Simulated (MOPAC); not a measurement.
**Geometry relaxation of CH$_{3}$ClFOSi (part 1 of 2)**

CH$_{3}$ClFOSi, multiplicity 2, computed with PM7, unrestricted, dispersion built in (MOPAC 23.2.5).

The atoms were displaced at random from an optimised geometry.

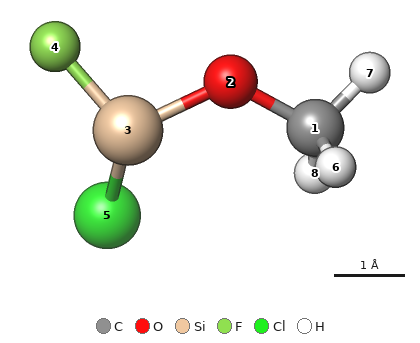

*The starting structure (ball-and-stick view, seen at a tilt; atoms are numbered from 1 in the order of the input).*

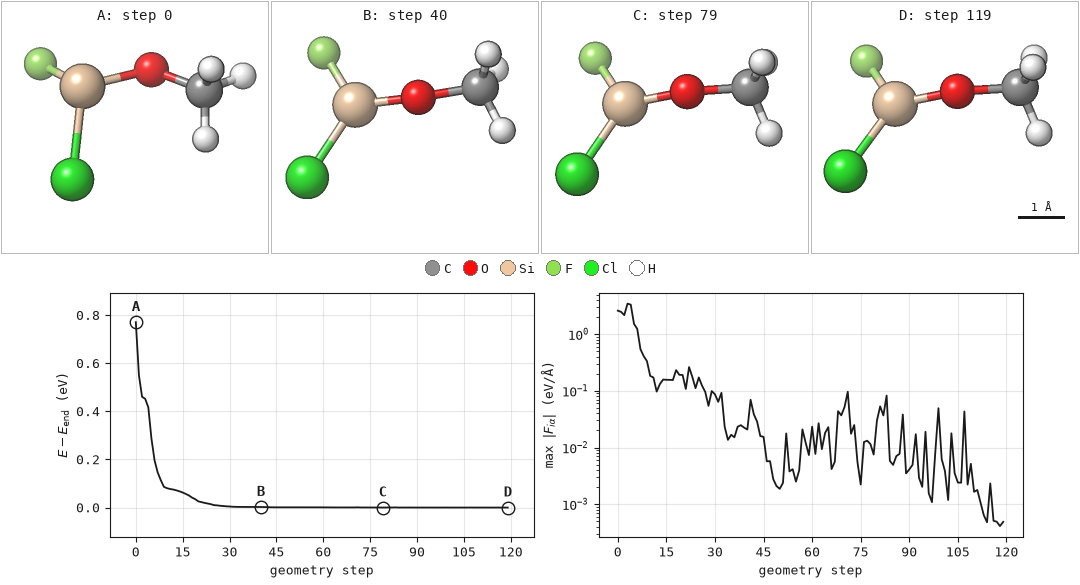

*Frames of the relaxation (ball-and-stick view, seen at a tilt) above the curves, on which the letters mark them (steps are counted from 0).*

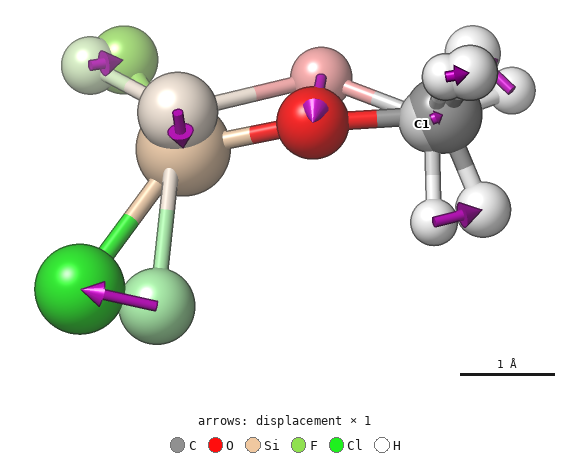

*Start (faint) and end (solid) with the displacements as pink arrows, at true length (ball-and-stick view, seen at a tilt). The two geometries are laid on each other by the best rigid fit.*

After 119 geometry steps the energy has fallen by 0.771 eV. The largest force component goes from 2.6 to 0.00049 eV/Å. The atom that moves furthest after the best rigid fit is Cl5 (0.85 Å). Largest moves by element: Cl 0.85 Å, O 0.82 Å, H 0.60 Å, Si 0.51 Å, F 0.40 Å, C 0.14 Å. Among the contacts that change: O2–Si3 1.635 → 1.501 Å, Si3–Cl5 2.082 → 1.952 Å, Si3–F4 1.598 → 1.546 Å, C1–H6 1.071 → 1.105 Å. Among the angles that change: C1–O2–Si3 126.1° → 157.4°, O2–Si3–F4 105.5° → 119.9°, O2–Si3–Cl5 110.0° → 123.4°. (Atoms are counted from 1 in the order of the input.)

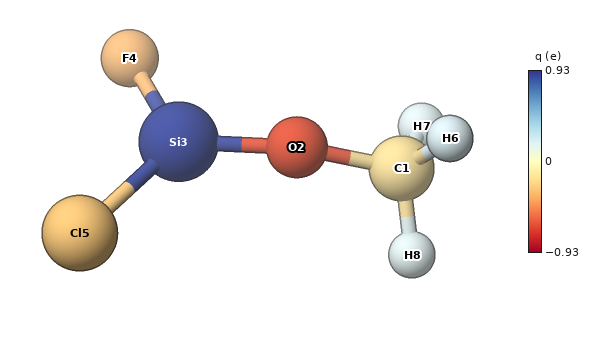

*Mulliken charges, as the colour of each atom (ball-and-stick view, seen at a tilt; atoms are numbered from 1 in the order of the input).*

By element: C −0.17, O −0.64, Si +0.89, F −0.35, Cl −0.26 and H +0.17 to +0.18 e.

These pictures come from the run below.

## The input (run.mop)
```
CYCLES=300 MULLIK DISP BONDS UHF GNORM=0.02 PM7 AUX(PRECISION=6) THREADS=1
CH3ClFOSi

C     -0.448447    -0.535169     0.972191
O      0.261425    -0.638265    -0.228682
Si     1.049812     0.575596    -0.988417
F      1.414770     0.005801    -2.436613
Cl    -0.228075     2.197377    -1.255802
H      0.197530    -0.397731     1.815234
H     -0.988697    -1.510965     1.115084
H     -1.197100     0.264544     0.945101
```

Command:
```bash
mopac run.mop
```

## What the program printed
```
MOPAC v23.2.5
PM7 CALCULATION RESULTS

 *  PM7        - The PM7 Hamiltonian to be used
 *  UHF        - UNRESTRICTED HARTREE-FOCK CALCULATION
 *  THREADS=1  - MULTI-THREADING NOT USED
 *  CYCLES=    - DO A MAXIMUM OF 300 STEPS
 *  GNORM      - EXIT WHEN GRADIENT NORM DROPS BELOW 0.020
 *  AUX        - OUTPUT AUXILIARY INFORMATION
 *  DISP       - PRINT DISPERSION AND HYDROGEN BOND ENERGIES
 *  BONDS      - FINAL BOND-ORDER MATRIX TO BE PRINTED
 *  MULLIK     - THE MULLIKEN ANALYSIS TO BE PERFORMED
CYCLES=300 MULLIK DISP BONDS UHF GNORM=0.02 PM7 AUX(PRECISION=6) THREADS=1
 CH3ClFOSi

   ATOM   CHEMICAL          X               Y               Z
  NUMBER   SYMBOL      (ANGSTROMS)     (ANGSTROMS)     (ANGSTROMS)

     1       C         -0.44844700  *  -0.53516900  *   0.97219100  *
     2       O          0.26142500  *  -0.63826500  *  -0.22868200  *
     3      Si          1.04981200  *   0.57559600  *  -0.98841700  *
     4       F          1.41477000  *   0.00580100  *  -2.43661300  *
     5      Cl         -0.22807500  *   2.19737700  *  -1.25580200  *
     6       H          0.19753000  *  -0.39773100  *   1.81523400  *
     7       H         -0.98869700  *  -1.51096500  *   1.11508400  *
     8       H         -1.19710000  *   0.26454400  *   0.94510100  *

          CARTESIAN COORDINATES

    NO.       ATOM           X           Y           Z

     1         C         -0.4484     -0.5352      0.9722
     2         O          0.2614     -0.6383     -0.2287
     3        Si          1.0498      0.5756     -0.9884
     4         F          1.4148      0.0058     -2.4366
     5        Cl         -0.2281      2.1974     -1.2558
     6         H          0.1975     -0.3977      1.8152
     7         H         -0.9887     -1.5110      1.1151
     8         H         -1.1971      0.2645      0.9451

           Empirical Formula: C H3 O Si F Cl  =     8 atoms

      MOLECULAR POINT GROUP   :   C1

          UHF CALCULATION, NO. OF ALPHA ELECTRONS =   16
                           NO. OF BETA  ELECTRONS =   15

          Geometry optimization using EF

          DIAGONAL MATRIX USED AS START HESSIAN

 CYCLE:     1 TIME:   0.012 TIME LEFT:  2.00D  GRAD.:   107.048 HEAT: -164.6320
 CYCLE:     2 TIME:   0.008 TIME LEFT:  2.00D  GRAD.:    81.401 HEAT: -169.7410
 CYCLE:     3 TIME:   0.008 TIME LEFT:  2.00D  GRAD.:    88.824 HEAT: -171.7892
 CYCLE:     4 TIME:   0.004 TIME LEFT:  2.00D  GRAD.:   134.889 HEAT: -171.9835
 CYCLE:     5 TIME:   0.004 TIME LEFT:  2.00D  GRAD.:   102.966 HEAT: -172.8041
 CYCLE:     6 TIME:   0.004 TIME LEFT:  2.00D  GRAD.:    71.753 HEAT: -175.7937
 CYCLE:     7 TIME:   0.008 TIME LEFT:  2.00D  GRAD.:    48.350 HEAT: -177.8942
 CYCLE:     8 TIME:   0.004 TIME LEFT:  2.00D  GRAD.:    24.580 HEAT: -179.0475
 CYCLE:     9 TIME:   0.004 TIME LEFT:  2.00D  GRAD.:    15.325 HEAT: -179.7916
 CYCLE:    10 TIME:   0.004 TIME LEFT:  2.00D  GRAD.:    13.942 HEAT: -180.4275
[... 100 lines of further cycles ...]
 CYCLE:   111 TIME:   0.004 TIME LEFT:  2.00D  GRAD.:     0.080 HEAT: -182.4121
 CYCLE:   112 TIME:   0.004 TIME LEFT:  2.00D  GRAD.:     0.082 HEAT: -182.4122
 CYCLE:   113 TIME:   0.004 TIME LEFT:  2.00D  GRAD.:     0.060 HEAT: -182.4122
 CYCLE:   114 TIME:   0.004 TIME LEFT:  2.00D  GRAD.:     0.032 HEAT: -182.4123
 CYCLE:   115 TIME:   0.004 TIME LEFT:  2.00D  GRAD.:     0.024 HEAT: -182.4123
 CYCLE:   116 TIME:   0.008 TIME LEFT:  2.00D  GRAD.:     0.093 HEAT: -182.4123
 CYCLE:   117 TIME:   0.004 TIME LEFT:  2.00D  GRAD.:     0.026 HEAT: -182.4123
 CYCLE:   118 TIME:   0.004 TIME LEFT:  2.00D  GRAD.:     0.025 HEAT: -182.4123
 CYCLE:   119 TIME:   0.004 TIME LEFT:  2.00D  GRAD.:     0.022 HEAT: -182.4123
 CYCLE:   120 TIME:   0.004 TIME LEFT:  2.00D  GRAD.:     0.023 HEAT: -182.4123

 HEAT OF FORMATION IS ESSENTIALLY STATIONARY

 -------------------------------------------------------------------------------
 CYCLES=300 MULLIK DISP BONDS UHF GNORM=0.02 PM7 AUX(PRECISION=6) THREADS=1
 CH3ClFOSi

     GEOMETRY OPTIMISED USING EIGENVECTOR FOLLOWING (EF).
     SCF FIELD WAS ACHIEVED

                              PM7 CALCULATION

          FINAL HEAT OF FORMATION =       -182.41227 KCAL/MOL =    -763.21293 KJ/MOL

          TOTAL ENERGY            =     -29890.99386 KCAL/MOL = ELECTRONIC ENERGY + CORE-CORE REPULSION
          ENERGY OF ATOMS         =      29709.03062 KCAL/MOL
                              SUM =       -181.96324 KCAL/MOL
          DISPERSION ENERGY       =         -0.44903 KCAL/MOL
                              SUM =       -182.41227 KCAL/MOL = FINAL HEAT OF FORMATION

          TOTAL ENERGY            =      -1296.19617 EV
          ELECTRONIC ENERGY       =      -3385.20725 EV
          CORE-CORE REPULSION     =       2089.01108 EV
          COSMO AREA              =        126.99 SQUARE ANGSTROMS
          COSMO VOLUME            =        114.01 CUBIC ANGSTROMS

          GRADIENT NORM           =          0.02327          =       0.00823 PER ATOM
          IONIZATION POTENTIAL    =          9.261021 EV
          ALPHA SOMO LUMO (EV)    =         -9.261  0.064
          BETA  SOMO LUMO (EV)    =        -11.529 -1.871
          NO. OF ALPHA ELECTRONS  =         16
          NO. OF BETA  ELECTRONS  =         15
          MOLECULAR WEIGHT        =        113.5710         POINT GROUP:  C1

          MOLECULAR DIMENSIONS (Angstroms)

            Atom       Atom       Distance
            H     7   Cl     5     4.96558
            F     4    H     8     3.82737
            H     8    H     6     1.67159

          SCF CALCULATIONS        =        135

          WALL-CLOCK TIME         =      0.656 SECONDS
          COMPUTATION TIME        =      0.544 SECONDS

   ATOM   CHEMICAL          X               Y               Z
  NUMBER   SYMBOL      (ANGSTROMS)     (ANGSTROMS)     (ANGSTROMS)

     1       C         -0.34891375  *  -0.94177290  *   1.04197988  *
     2       O          0.27280149  *  -0.06055825  *   0.16434574  *
     3      Si          0.57806714  *   0.60565750  *  -1.14527558  *
     4       F          1.36153586  *  -0.16164444  *  -2.23549582  *
     5      Cl          0.07850320  *   2.44679101  *  -1.55757045  *
     6       H          0.15576168  *  -0.79646057  *   2.01381044  *
     7       H         -0.21269281  *  -1.97470401  *   0.68354555  *
     8       H         -1.41718008  *  -0.68201445  *   1.11583409  *

                             CARTESIAN COORDINATES

   1    C       -0.348913746    -0.941772901     1.041979877
   2    O        0.272801493    -0.060558254     0.164345741
   3   Si        0.578067136     0.605657504    -1.145275582
   4    F        1.361535860    -0.161644436    -2.235495819
   5   Cl        0.078503196     2.446791011    -1.557570453
   6    H        0.155761684    -0.796460573     2.013810445
   7    H       -0.212692807    -1.974704011     0.683545552
   8    H       -1.417180076    -0.682014449     1.115834087

           Empirical Formula: C H3 O Si F Cl  =     8 atoms

      MOLECULAR POINT GROUP   :   C1

          ALPHA EIGENVALUES
 -40.82822 -31.61394 -25.75039 -25.30194 -18.13839 -17.21286 -16.96636 -16.07258
 -15.99163 -15.50466 -14.34824 -13.14111 -12.30415 -12.12785 -11.58192  -9.26102
   0.06436   0.33434   2.10227   4.71932   4.86445   4.93222   5.38152  20.62486
  20.83117  21.47880  22.71677  23.31614  69.21494  69.23542  69.25284  69.39462
  69.41265

           BETA EIGENVALUES
 -40.72576 -31.16896 -25.49558 -25.16160 -17.99575 -17.14646 -16.55675 -16.04343
 -15.79204 -15.51857 -14.28734 -12.59436 -12.20226 -11.67061 -11.52895  -1.87073
   0.12622   0.40542   2.38326   4.84834   4.88345   5.09282   5.57134  20.86851
  20.99945  21.74918  22.77622  23.39253  69.28123  69.29047  69.30369  69.39172
  69.40976

              NET ATOMIC CHARGES AND DIPOLE CONTRIBUTIONS

  ATOM NO.   TYPE          CHARGE      No. of ELECS.   s-Pop       p-Pop       d-Pop
    1          C          -0.034881        4.0349     1.08618     2.94870
    2          O          -0.476227        6.4762     1.60686     4.86937
    3         Si           0.390715        3.6093     0.56845     2.68992     0.35092
    4          F          -0.263568        7.2636     1.91270     5.35087
    5         Cl          -0.019701        7.0197     1.97129     5.04538     0.00304
    6          H           0.140144        0.8599     0.85986
    7          H           0.132729        0.8673     0.86727
    8          H           0.130790        0.8692     0.86921
 DIPOLE           X         Y         Z       TOTAL
 POINT-CHG.    -2.133    -0.817     2.770     3.590
 HYBRID         0.496    -0.805    -0.141     0.956
 SUM           -1.637    -1.622     2.629     3.496

          ATOMIC ORBITAL ELECTRON POPULATIONS

     Atom    s        px        py        pz      x^2-y^2     xz        z^2       yz        xy
    1  C   1.08618   1.04808   0.95874   0.94188
    2  O   1.60686   1.70603   1.62921   1.53412
    3 Si   0.56845   1.11418   0.84070   0.73504   0.04661   0.06487   0.09140   0.09681   0.05122
    4  F   1.91270   1.81603   1.81000   1.72484
    5 Cl   1.97129   1.85481   1.31705   1.87352   0.00102   0.00010   0.00036   0.00089   0.00065
    6  H   0.85986
    7  H   0.86727
    8  H   0.86921
```
